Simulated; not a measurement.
# Li adsorbed on Nb: density of states

Li on a (110) slab of Nb, 4 metal layers, one Li atom per 2 × 2 cell. A PBE calculation by the program (a plane-wave cutoff of 420 eV and 8 × 8 × 1 k-points). Curves are smoothed (Gaussian, σ = 0.15 eV).

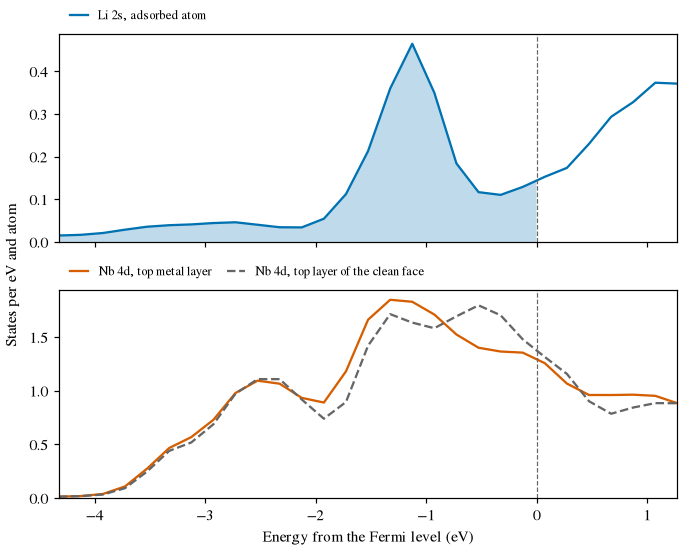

The filled Li 2s states hold 0.5 electrons and peak at −1.1 eV. Counted from −4.3 eV up, the filled Nb 4d states of the top metal layer are centred at −1.5 eV, much as without Li.

Wall times of the underlying runs (PBE, cutoff 420 eV), all on 8 threads of Arm Neoverse V1, shared host:

| run | formula | atoms | k-mesh | wall time |
| --- | --- | --- | --- | --- |
| relaxation of atoms and DOS | Nb | 4 | 16×16×1 | 18 s |
| SCF, states at listed k-points and DOS | LiNb16 | 17 | 8×8×1 | 3.1 min |
